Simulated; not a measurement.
A series of calculations on GaNH5O2Br

### Relaxation

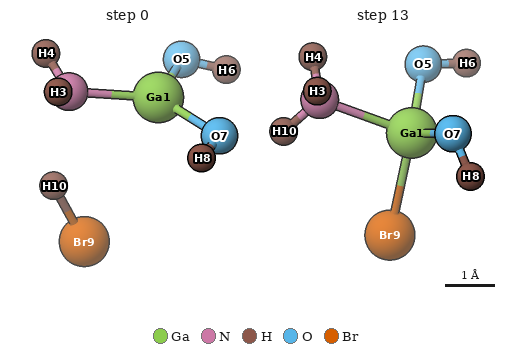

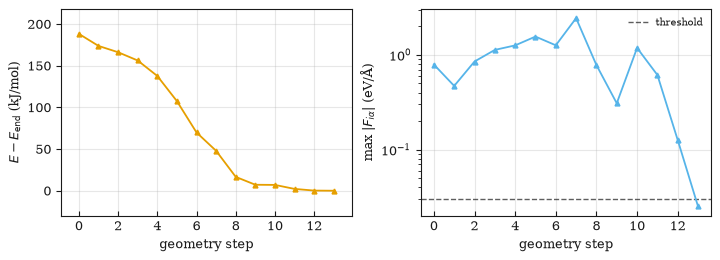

First and last geometry of a relaxation of GaNH$_{5}$O$_{2}$Br, with the history of the run. Style: ball-and-stick. Shown from a free direction.

The run was meant to prepare an end point of a later path (reaction) calculation, from a guessed geometry; whether the relaxed structure still is that end point isn't judged here.

Level of theory: RKS PBE/def2-SVP. (no spin polarisation; force threshold 0.03 eV/Å; at most 50 steps)

**What do the curves and the structures tell?**

It converged. After 13 geometry steps the energy has fallen by 188.3 kJ/mol. The largest force component goes from 0.79 to 0.025 eV/Å. The largest move after the best rigid fit is that of an H atom, 1.38 Å. By element the largest moves are H 1.38 Å, Br 1.07 Å, Ga 0.79 Å, O 0.55 Å, N 0.27 Å. Some distances before and after: Br–H 1.515 → 3.300 Å, Br–Ga 3.619 → 2.354 Å, H–N 2.245 → 1.029 Å, Ga–N 1.905 → 2.093 Å. New bonds form, among them: Br–Ga (3.62 → 2.35 Å), H–N (2.25 → 1.03 Å). Bonds break, among them: Br–H (1.51 → 3.30 Å). Bond angles that change, for instance: N–Ga–O 115.9° → 91.1°, N–Ga–O 125.1° → 101.6°, Ga–N–H 113.3° → 106.5°.

```
step  E − E(0), kJ/mol  largest force component, eV/Å
   0              0.00                         0.7915
   1            -14.47                         0.4706
   2            -22.06                         0.8515
   3            -31.97                         1.1291
   4            -50.54                         1.2600
   5            -80.74                         1.5612
   6           -118.36                         1.2628
   7           -140.38                         2.4414
   8           -171.63                         0.7806
   9           -181.08                         0.3086
  10           -181.27                         1.1849
  11           -186.08                         0.6137
  12           -188.07                         0.1263
  13           -188.26                         0.0252
```

Limits of the set-up: the start holds two separate molecules, 2.2 Å apart at their closest, whose relative position is a soft coordinate and is computed without a dispersion correction.

### Relaxation

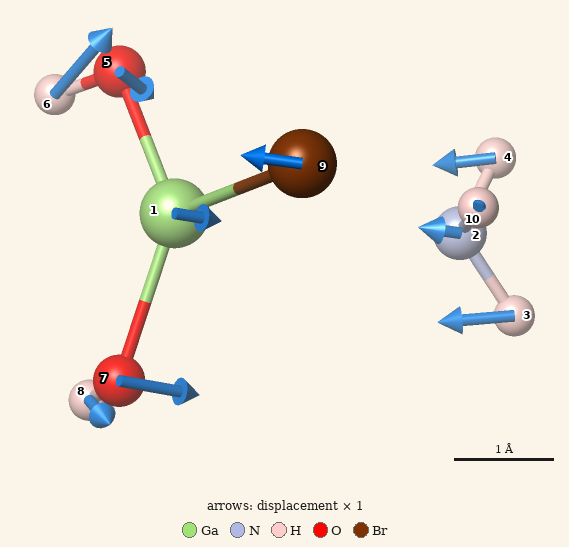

A relaxation of GaNH5O2Br. The starting structure is drawn; blue arrows show the displacements, at their true length. The two geometries are superimposed by the best rigid fit.

The picture is a ball-and-stick view, seen face on.

The run was meant to prepare an end point of a later path (reaction) calculation, from a guessed geometry; whether the relaxed structure still is that end point isn't judged here.

The calculation used RKS PBE/def2-SVP.

The input:
```yaml
crystal:
  periodic: [false, false, false]
  atoms:
    - { symbol: Ga, position_ang: [-0.100275, 0.544756, -0.458729] }
    - { symbol: "N", position_ang: [-0.0775, 0.124746, 2.621586] }
    - { symbol: H, position_ang: [-0.845521, -0.169834, 3.235957] }
    - { symbol: H, position_ang: [0.804997, -0.134074, 3.078306] }
    - { symbol: O, position_ang: [1.55054, -0.055092, -0.844715] }
    - { symbol: H, position_ang: [1.526961, -0.903938, -1.32533] }
    - { symbol: O, position_ang: [-1.682756, -0.182126, -0.9124] }
    - { symbol: H, position_ang: [-1.619706, -1.152377, -0.995542] }
    - { symbol: Br, position_ang: [-0.174268, 2.794328, 0.348445] }
    - { symbol: H, position_ang: [-0.101772, 1.166812, 2.569221] }
basis:
  gaussian: { orbitals: def2-SVP }
hamiltonian:
  xc: pbe
relax:
  f_tol: 0.03
  max_steps: 50
```

Command:
```bash
dft run input.yaml --threads 4 --pin off --max-ram 5120MiB --backend cpu --events-out ev --progress --plain --runs-dir out
```

Question: What did the optimiser do to the structure, and how much energy did it gain?

Answer: The largest move after the best rigid fit is that of H6, 1.11 Å. Largest moves by element: H 1.11 Å, O 0.98 Å, Br 0.64 Å, Ga 0.57 Å, N 0.46 Å. Near-neighbour distances that change, for instance: Ga1–N2 3.109 → 2.089 Å, Ga1–Br9 2.391 → 2.356 Å, Ga1–O5 1.798 → 1.822 Å, N2–H10 1.044 → 1.029 Å. New bonds form, among them: Ga1–N2 (3.11 → 2.09 Å). Bond angles that change, for instance: O5–Ga1–O7 128.2° → 119.1°, O7–Ga1–Br9 116.0° → 118.9°. Among other motions, groups turn about Ga1–O5 by about 145°, Ga1–O7 by about 110°. After 17 accepted moves (18 points after the start) the energy has fallen by 22.8 kcal/mol. Largest force component: 0.92 eV/Å at the start, 0.015 eV/Å at the end. The line search rejected the trial step at point 17 of the run, counted from 0. Cost: 34 s on 4 threads of Arm Neoverse V1, on a shared host, peak memory 0.21 GiB.

Limits of the set-up: the start holds two separate molecules, 2.8 Å apart at their closest, whose relative position is a soft coordinate and is computed without a dispersion correction.

### Path

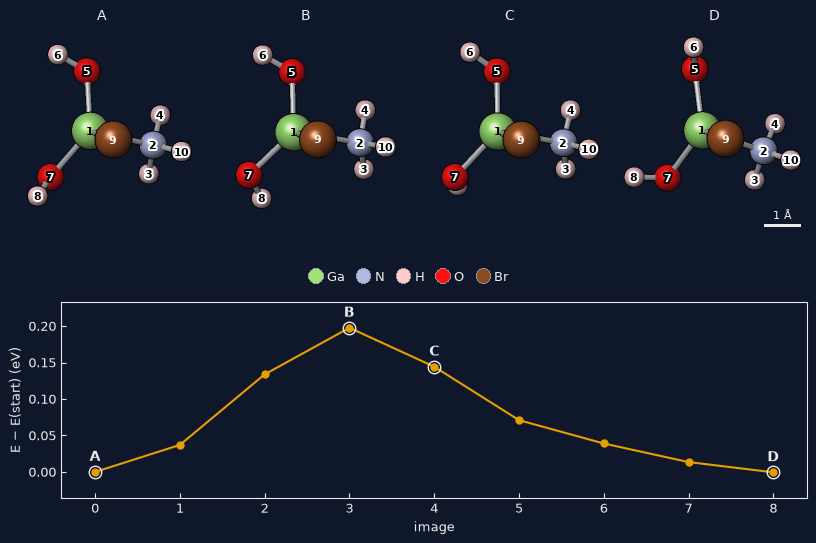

A nudged-elastic-band calculation for GaNH5O2Br. Images are numbered from 0 (start) to 8 (end). Frames A to D are images 0, 3, 4, 8. Style: ball-and-stick. Shown at a tilt.

Method: RKS PBE/def2-SVP. Settings: 7 movable images; climbing image; force threshold 0.03 eV/Å; iteration limit 60; starting path through a guess of the saddle point.

Question: Read off the barrier and say what moves.

Answer: No bond forms or breaks between the ends. Among the angles between lasting bonds that change up to the highest image: N2–Ga1–O7 101.6° → 112.3°, Ga1–N2–H3 110.7° → 119.7°. The two ends have nearly the same energy, and the highest point, image 3, lies 0.198 eV above the start. The band converged in 13 iterations. The largest component of the band force went from 67 to 0.027 eV/Å. The climbing image converged on the top of the path. Its vibrational analysis gives one imaginary mode (312i cm⁻¹), as a transition state must have.
